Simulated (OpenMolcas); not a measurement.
**NiCl2: single-point calculation (part 1 of 2)**

The run: single-point calculation of NiCl2, multiplicity 3, SMILES [Cl][Ni][Cl]. Method and program: NEVPT2/ANO-RCC-VDZP, DKH2 (OpenMolcas 26.06).

The geometry comes from this level: GFN2-xTB.

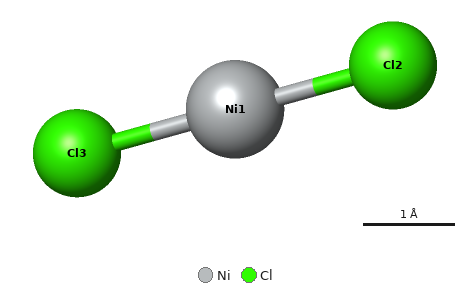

**Figure 1.** The structure as given in the input (ball-and-stick view, seen at a tilt; atoms are numbered from 1 in the order of the input). Sticks mark near contacts. Bond lengths as drawn: Cl–Ni 1.93 to 1.94 Å.

**Results in brief**

```json
{"quantity": "outcome", "value": "converged"}
{"quantity": "total energy", "value": "−2441.787992 hartree"}
{"quantity": "basis functions", "value": "70"}
{"quantity": "hardware", "value": "1 thread of Arm Neoverse V2, 24 GiB of memory available, shared host"}
{"quantity": "wall time", "value": "9.9 s"}
{"quantity": "peak memory", "value": "0.18 GiB"}
```

**Input file**
```
>>> EXPORT MOLCAS_PRINT=2

&GATEWAY
  COORD
  3
  angstrom
  Ni      -0.000280      -0.000160       0.000290
  Cl      -0.015060      -0.019000       1.934770
  Cl       0.015340       0.019160      -1.935060
  BASIS
  ANO-RCC-VDZP
  GROUP
  NoSym
  RICD

&SEWARD

&RASSCF
  FILEORB
  $CurrDir/step2.RasOrb
  SPIN
  3
  NACTEL
  8 0 0
  INACTIVE
  27
  RAS2
  5
  ORBLISTING
  Few
  ORBAPPEAR
  Compact

&CASPT2
  SC-NEVPT2
```

Launch command:
```bash
export MOLCAS_MEM=1860
pymolcas step10.inp > step10.log
```

**Output**
```
--- Start Module: gateway ---

                                              &GATEWAY

                       available to each process: 1.9 GB of memory, 1 thread

++    Symmetry information:
      ---------------------

                    Character Table for C1

                             E
                    a        1  x, y, xy, Rz, z, xz, Ry, yz, Rx, I
--

++    Basis set information:
      ----------------------

      Basis set label: NI.ANO-RCC...5S4P2D1F.

      Electronic valence basis set:
      ------------------
      Associated Effective Charge  28.000000 au
      Associated Actual Charge     28.000000 au
      Nuclear Model: Point charge

      Shell  nPrim  nBasis  Cartesian Spherical Contaminant
         s      21       5        X
         p      15       4        X
         d      10       2                 X
         f       6       1                 X

      Basis set label: CL.ANO-RCC...4S3P1D.

      Electronic valence basis set:
      ------------------
      Associated Effective Charge  17.000000 au
      Associated Actual Charge     17.000000 au
      Nuclear Model: Point charge

      Shell  nPrim  nBasis  Cartesian Spherical Contaminant
         s      17       4        X
         p      12       3        X
         d       5       1                 X
--

++    Molecular structure info:
      -------------------------

                    ************************************************
                    **** Cartesian Coordinates / bohr, angstrom ****
                    ************************************************

     Center  Label                x              y              z                     x              y              z
        1      NI1             -0.000529      -0.000302       0.000548             -0.000280      -0.000160       0.000290
        2      CL2             -0.028459      -0.035905       3.656185             -0.015060      -0.019000       1.934770
        3      CL3              0.028988       0.036207      -3.656733              0.015340       0.019160      -1.935060

                    ***************************************
                    *    InterNuclear Distances / bohr    *
                    ***************************************

               1 NI1           2 CL2           3 CL3
    1 NI1      0.000000
    2 CL2      3.655917        0.000000
    3 CL3      3.657583        7.313500        0.000000

                    *******************************************
                    *    InterNuclear Distances / angstrom    *
                    *******************************************

               1 NI1           2 CL2           3 CL3
    1 NI1      0.000000
    2 CL2      1.934628        0.000000
    3 CL3      1.935509        3.870138        0.000000
--

            Nuclear Potential Energy            299.85643464 au

--- Stop Module: gateway /rc=_RC_ALL_IS_WELL_ ---
--- Module gateway spent 2 seconds ---

--- Start Module: seward ---

                                              &SEWARD

                       available to each process: 1.9 GB of memory, 1 thread

               SEWARD will generate:
                  Multipole Moment integrals up to order  2
                  Kinetic Energy integrals
                  Nuclear Attraction integrals (point charge)
                  One-Electron Hamiltonian integrals
                  Velocity integrals
                  Relativistic Douglas-Kroll-Hess integrals:
                    - Parametrization         : EXP
                    - DKH order of Hamiltonian: 2
                    - DKH order of Properties : 0
                         - multipole moment operators
                         - electric potential operators
                         - contact operators
                  Orbital angular momentum around ( -0.0001  -0.0001   0.0001 )
                  Velocity quadrupole around ( -0.0001  -0.0001   0.0001 )
                  Atomic mean-field integrals
                  RI decomposed two-electron repulsion integrals stored Cholesky style
                   - acCD auxiliary basis
                   - CD Threshold:   1.00E-04

                   Integrals are discarded if absolute value <: 1.00E-14
                   Integral cutoff threshold is set to       <: 1.00E-16

            Nuclear Potential Energy            299.85643464 au

      Basis set specifications :
      Symmetry species         a
      Basis functions           70

--- Stop Module: seward /rc=_RC_ALL_IS_WELL_ ---
--- Module seward spent 2 seconds ---

--- Start Module: rasscf ---

                                              &RASSCF

                       available to each process: 1.9 GB of memory, 1 thread

      Header of the ONEINT file:
      --------------------------

      OrdInt status: non-squared

      Cartesian coordinates in angstrom:
      -----------------------------------------------------
      No.  Label        X            Y            Z
      -----------------------------------------------------
       1   NI1       -0.00028000  -0.00016000   0.00029000
       2   CL2       -0.01506000  -0.01900000   1.93477000
       3   CL3        0.01534000   0.01916000  -1.93506000
      -----------------------------------------------------
      Nuclear repulsion energy =  299.85643464

++    Wave function specifications:
      -----------------------------

      Number of closed shell electrons          54
      Number of electrons in active shells       8
      Max number of holes in RAS1 space          0
      Max nr of electrons in RAS3 space          0
      Number of inactive orbitals               27
      Number of active orbitals                  5
      Number of secondary orbitals              38
      Spin quantum number                      1.0
      State symmetry                             1
--

++    Orbital specifications:
      -----------------------

      Symmetry species                           1
                                                 a
      Frozen orbitals                            0
      Inactive orbitals                         27
      Active orbitals                            5
      RAS1 orbitals                              0
      RAS2 orbitals                              5
      RAS3 orbitals                              0
      Secondary orbitals                        38
      Deleted orbitals                           0
      Number of basis functions                 70
--

++    CI expansion specifications:
      ----------------------------

      Number of CSFs                            10
      Number of determinants                    10
      Number of root(s) required                 1
      Root chosen for geometry opt.              1
      CI root used                               1

      highest root included in the CI            1
      max. size of the explicit Hamiltonian     10
--

++    Optimization specifications:
      ----------------------------

      RASSCF algorithm: LK RI/DF
      Maximum number of macro iterations       200
      Maximum number of SX iterations          100
      Threshold for RASSCF energy            1.000E-08
      Threshold for max MO rotation          1.000E-01
      Threshold for max BLB element          1.000E-04
      Level shift parameter                  5.000E-01
      Make Quasi-Newton update
--

      The MO-coefficients are taken from the file:
      step2.RasOrb
      Title: RASSCF average (pseudo-natural) orbitals

      Total molecular charge    0.00

      ************************************************************************************************************************
      *                                            Wave function control section                                             *
      ************************************************************************************************************************

                                         RASSCF iterations: Energy and convergence statistics
                                         ----------------------------------------------------

          iter iter root      energy       change     param      element    value   shift minimum  type update hh:mm:ss
 Nr of preliminary CI iterations:   1
 ###############################################################################
 ###    WARNING: Problems in orbital optimization.                           ###
 ###############################################################################
  Warning: In symmetry  1, orbital p=  29 has diagonal density matrix element D(p,p) close to two. (2 - D(p,p))=  3.049117E-12
      Total energies have been shifted. Add                -2000.00 au
        1   1    5    1  -441.00659062    0.00E+00  -9.26E-02   17  70 1  1.30E-01*  0.45   0.00    SX    NO    0:00:00
 ###############################################################################
 ###    WARNING: Problems in orbital optimization.                           ###
 ###############################################################################
  Warning: In symmetry  1, orbital p=  29 has diagonal density matrix element D(p,p) close to two. (2 - D(p,p))=  1.284109E-08
        2   1   18    1  -441.00930539   -2.71E-03* -3.21E-03   17  70 1  1.72E-02*  0.42   0.00    SX    NO    0:00:00
 ###############################################################################
 ###    WARNING: Problems in orbital optimization.                           ###
 ###############################################################################
  Warning: In symmetry  1, orbital p=  29 has diagonal density matrix element D(p,p) close to two. (2 - D(p,p))=  4.979713E-09
        3   1   12    1  -441.00956195   -2.57E-04* -3.84E-03   19  61 1 -8.38E-03*  0.43   0.00    SX    NO    0:00:00
 ###############################################################################
 ###    WARNING: Problems in orbital optimization.                           ###
 ###############################################################################
  Warning: In symmetry  1, orbital p=  29 has diagonal density matrix element D(p,p) close to two. (2 - D(p,p))=  1.913740E-10
        4   1    2    1  -441.00961962   -5.77E-05* -2.67E-03   29  60 1 -7.95E-03*  0.42   0.00    SX    NO    0:00:00
 ###############################################################################
 ###    WARNING: Problems in orbital optimization.                           ###
 ###############################################################################
  Warning: In symmetry  1, orbital p=  29 has diagonal density matrix element D(p,p) close to two. (2 - D(p,p))=  9.433471E-09
        5   1    9    1  -441.00961963   -3.35E-09   4.79E-01*  29  60 1 -7.95E-03*  0.42   2.50    QN   YES    0:00:00
        6   1   18    1  -441.00962194   -2.32E-06* -4.72E-01*  18  62 1  7.50E-03*  0.42   1.08    QN   YES    0:00:00
        7   1   19    1  -441.00964362   -2.17E-05* -4.48E-01*  30  55 1  5.32E-03*  0.42   2.50    QN   YES    0:00:00
        8   1   16    1  -441.00965354   -9.92E-06* -3.78E-01*  31  56 1  4.23E-03*  0.42   2.40    QN   YES    0:00:00
        9   1   16    1  -441.00966577   -1.22E-05* -3.16E-01*  29  60 1 -3.37E-03*  0.42   2.50    QN   YES    0:00:00
 ###############################################################################
 ###    WARNING: Problems in orbital optimization.                           ###
 ###############################################################################
  Warning: In symmetry  1, orbital p=  29 has diagonal density matrix element D(p,p) close to two. (2 - D(p,p))=  4.224939E-07
       10   1   22    1  -441.00967663   -1.09E-05* -2.43E-01*  29  60 1 -1.79E-03*  0.42   2.50    LS   YES    0:00:00
 ###############################################################################
 ###    WARNING: Problems in orbital optimization.                           ###
 ###############################################################################
  Warning: In symmetry  1, orbital p=  29 has diagonal density matrix element D(p,p) close to two. (2 - D(p,p))=  6.776553E-07
       11   1   22    1  -441.00967982   -3.18E-06* -1.20E-01*  17  69 1 -1.29E-03*  0.42   1.28    QN   YES    0:00:00
       12   1   16    1  -441.00968179   -1.97E-06* -1.92E-01*  17  69 1 -7.48E-04*  0.42   1.70    QN   YES    0:00:00
       13   1   13    1  -441.00968285   -1.07E-06* -7.10E-02   31  56 1 -3.97E-04*  0.42   1.30    QN   YES    0:00:00
       14   1   17    1  -441.00968306   -2.08E-07*  1.85E-02   25  60 1 -3.58E-04*  0.42   1.10    QN   YES    0:00:00
       15   1   17    1  -441.00968303    3.16E-08* -1.51E-03   25  60 1 -4.67E-04*  0.42  -0.50    SX   YES    0:00:00
       16   1   13    1  -441.00968324   -2.09E-07* -1.64E-02   25  60 1 -2.56E-04*  0.42   2.05    QN   YES    0:00:00
       17   1   13    1  -441.00968339   -1.55E-07* -2.34E-02   29  60 1 -1.41E-04*  0.42   2.50    LS   YES    0:00:00
       18   1   15    1  -441.00968312    2.70E-07* -1.47E-02   25  60 1  6.03E-04*  0.42   0.08    LS   YES    0:00:00
       19   1   13    1  -441.00968337   -2.45E-07* -2.66E-02   17  69 1  4.20E-04*  0.42   1.43    QN   YES    0:00:00
       20   1   18    1  -441.00968330    7.36E-08* -1.14E-02   17  69 1 -5.81E-04*  0.42   0.37    LS   YES    0:00:00
       21   1   13    1  -441.00968340   -1.01E-07* -1.47E-02   17  69 1 -1.76E-04*  0.42   1.45    QN   YES    0:00:00
       22   1   11    1  -441.00968342   -2.34E-08* -2.11E-02   29  60 1 -9.61E-05   0.42   2.50    LS   YES    0:00:00
       23   1   14    1  -441.00968342    2.19E-09  -5.99E-03   17  69 1  2.48E-04*  0.42   0.48    QN   YES    0:00:00
       24   1   11    1  -441.00968344   -2.47E-08* -5.05E-03   29  60 1 -6.42E-05   0.42   1.16    QN   YES    0:00:00
       25   1    9    1  -441.00968345   -1.10E-08* -7.46E-03   29  60 1 -5.17E-05   0.42   2.50    LS   YES    0:00:00
       26   1   16    1  -441.00968346   -9.25E-09   1.37E-02    6  32 1 -1.97E-04*  0.42   0.87    QN   YES    0:00:00
       27   1   11    1  -441.00968348   -1.47E-08*  9.30E-02    6  32 1 -1.04E-04*  0.42   2.50    QN   YES    0:00:00
 ###############################################################################
 ###    WARNING: Problems in orbital optimization.                           ###
 ###############################################################################
  Warning: In symmetry  1, orbital p=  29 has diagonal density matrix element D(p,p) close to two. (2 - D(p,p))=  1.353926E-08
       28   1    2    1  -441.00968349   -8.97E-09   5.47E-02    6  32 1  1.86E-04*  0.42   0.61    QN   YES    0:00:00
 ###############################################################################
 ###    WARNING: Problems in orbital optimization.                           ###
 ###############################################################################
  Warning: In symmetry  1, orbital p=  29 has diagonal density matrix element D(p,p) close to two. (2 - D(p,p))=  2.505340E-07
       29   1   12    1  -441.00968350   -1.75E-08* -9.65E-03   17  69 1  1.77E-04*  0.42   0.83    QN   YES    0:00:00
```
